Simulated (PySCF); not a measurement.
Input file:

```
{"job": {"kind": "epr", "basis": "pcH-1"}, "charge": 0, "multiplicity": 2}
C     -2.540373    -0.564838     1.030349
Si    -0.959798     0.472166     0.767569
C     -0.768130     1.061790    -0.980953
C      0.406934     0.610858    -1.767403
C      0.969571    -0.735607    -1.307395
Si     0.990698    -0.804780     0.613806
P      2.959037     0.046995     1.289763
H     -2.601619    -0.937364     2.047773
H     -3.425995     0.034429     0.843781
H     -2.570233    -1.418995     0.361335
H     -1.012460     1.586779     1.738501
H     -1.347516     1.862203    -1.418245
H      1.200208     1.369755    -1.672826
H      0.157512     0.578774    -2.835121
H      1.951746    -0.894717    -1.751174
H      0.321297    -1.531652    -1.674120
H      1.054775    -2.218556     1.028460
H      2.591034     0.125502     2.619152
H      2.613509     1.366508     1.059284
```

Command:

```sh
OMP_NUM_THREADS=1 python probes_run.py task.json out
```

Geometry: GFN2-xTB.

Theory: PySCF, UKS B3LYP, pcH-1 on C H P Si, non-relativistic, mean-field spin-orbit, GIAO.

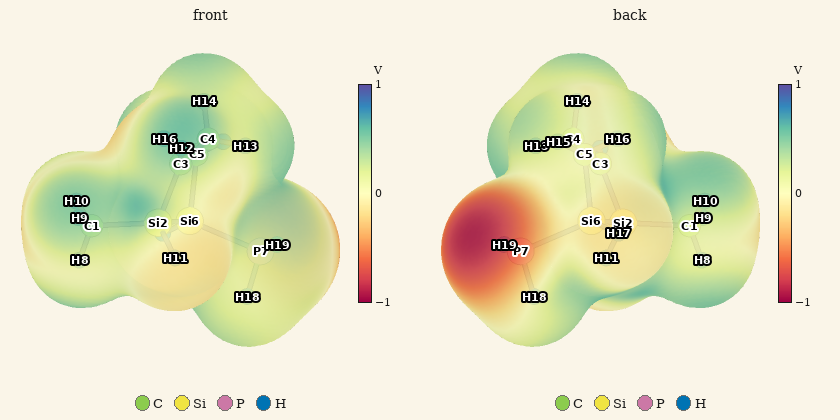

C4H12PSi2 (doublet). The electrostatic potential painted on the density surface at 0.001 e/bohr³, seen from the front and from behind; red is negative and blue positive.

### Describe the electrostatic potential map.

The most negative region (about −0.9 V) lies over P7, the most positive (about +0.6 V) over Si2, Si6, H10 and H12.

Timing: the PySCF run behind this (19 atoms in its input) took 2.3 min of wall time on one thread of Arm Neoverse V1, with a peak memory of 1.2 GiB. The host was shared with other jobs, which can slow a run.
